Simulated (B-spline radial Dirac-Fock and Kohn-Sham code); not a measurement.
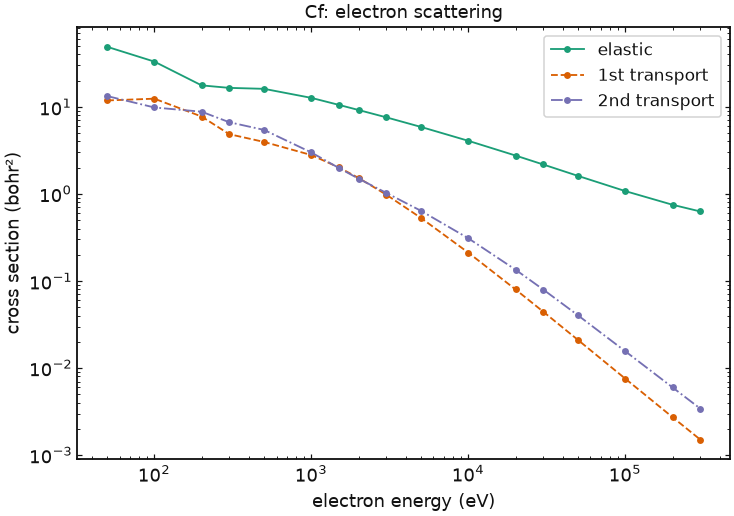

Integrated elastic and transport cross sections for electrons against energy. Species: neutral californium. The calculation used Dirac partial waves in the static Dirac–Fock field with Furness–McCarthy exchange, no polarisation or absorption (a B-spline radial atomic code).

Why does the transport cross section fall faster?

Answer. It weights each event by 1 − cos θ, and fast electrons are deflected by small angles: at 300 keV it is 420 times smaller than the elastic one.
